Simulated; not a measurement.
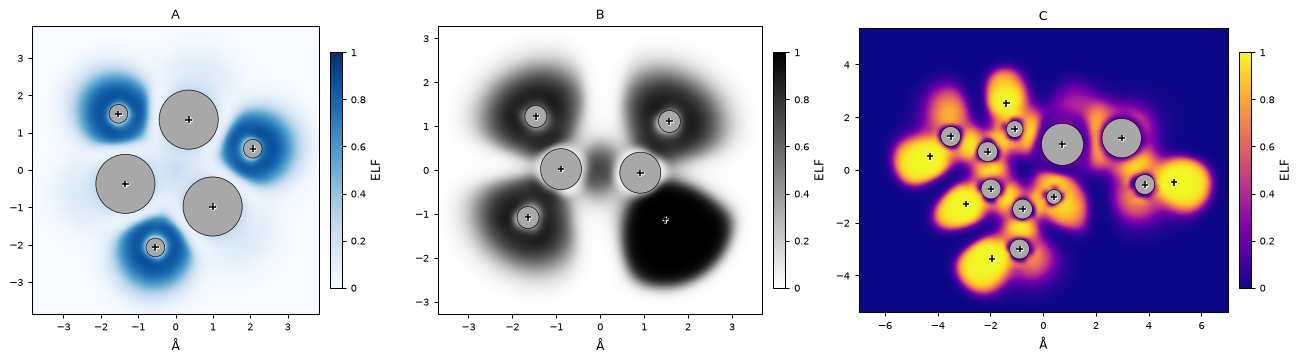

The ELF of 3 systems, each on a plane through atoms (crosses mark nuclei in the plane; grey discs cover the cores).

These are results of an electronic-structure code, RKS PBE0-D4/def2-TZVP, not measurements.

System 1: C8H17AsCuNO (Cu(acnac)(AsMe3)), the plane of atoms C3, C4 and H9. Geometry: PBE-D4/def2-SVP.

```xyz
29

Cu   -0.6335    0.1879    0.0479
O     1.3813    0.1430   -0.0566
C     2.0515    1.2327   -0.0767
C     3.5616    1.0682   -0.1483
C     1.5208    2.5462   -0.0358
C     0.1531    2.9271    0.0281
C    -0.1625    4.4120    0.0181
N    -0.8695    2.0735    0.0736
H     4.1102    2.0296   -0.1604
H     3.9069    0.4646    0.7178
H     3.8254    0.4892   -1.0589
H     2.2490    3.3690   -0.0602
H     0.7320    5.0335    0.2098
H    -0.9286    4.6560    0.7834
H    -0.5778    4.7100   -0.9685
H    -1.7718    2.5599    0.1190
As   -1.2721   -1.9794    0.0522
C    -2.3145   -2.7156   -1.4450
C     0.2988   -3.1597    0.0047
C    -2.2504   -2.7572    1.5715
H    -2.4338   -3.8125   -1.3429
H    -1.7907   -2.4870   -2.3931
H    -3.3108   -2.2336   -1.4681
H     0.9081   -2.8845   -0.8771
H     0.9084   -2.9605    0.9066
H     0.0148   -4.2296   -0.0383
H    -1.6880   -2.5526    2.5029
H    -3.2456   -2.2786    1.6486
H    -2.3723   -3.8514    1.4456
```

System 2: B2F3H3, the plane of atoms F2, B1 and F3. Geometry: r2SCAN-D4/def2-SVP.

```yaml
atoms:
  - { symbol: B, position_ang: [0.7890, 0.3489, -0.2539] }
  - { symbol: F, position_ang: [1.0862, 1.5783, 0.1544] }
  - { symbol: F, position_ang: [1.6453, -0.3296, -1.0164] }
  - { symbol: H, position_ang: [0.4194, -0.4703, 0.7907] }
  - { symbol: B, position_ang: [-0.7957, -0.3572, 0.2542] }
  - { symbol: F, position_ang: [-1.5880, 0.4080, 1.0214] }
  - { symbol: H, position_ang: [-1.1086, -1.4661, -0.0912] }
  - { symbol: H, position_ang: [-0.4475, 0.2879, -0.8593] }
```

System 3: Cu3F3, the molecular plane. Geometry: r2SCAN-D4/def2-SVP.

```xyz
6

Cu   -1.0103   -0.1361    0.9479
Cu   -0.1573    0.8856   -1.0637
Cu    1.1687   -0.7489    0.1146
F     1.5553    0.2092   -1.4601
F     0.2405   -1.3642    1.6362
F    -1.7969    1.1544   -0.1749
```

### Match each panel to its system.

Panel A is system 3, Cu3F3: the plane holds Cu and F. Cu–F (1.88 Å): the ELF peaks at about 0.85 in the valence shell of F, 0.5 Å from its nucleus, and is about 0.10 at the midpoint. Panel B is system 2, B2F3H3: the plane holds B, F and H. B–F (1.33 Å): the ELF peaks at about 0.85 between the atoms; a polar covalent bond. Panel C is system 1, C8H17AsCuNO: the plane holds Cu, O, C, N, H and As. C–O (1.28 Å): the ELF peaks at about 0.85 between the atoms (a polar covalent bond).

Time and hardware: 3 timed runs behind this (PBE0-D4/def2-TZVP single point; inputs of 6 to 29 atoms) took 1.2 to 39 s of wall time each, on 4 threads of Arm Neoverse V1 or Arm Neoverse V2. Launch command of the longest: `dft run in.yaml --threads 4 --pin off --events-out ev --progress --plain --max-ram 6963MiB`. The hosts were shared with other jobs. The program was a development build.
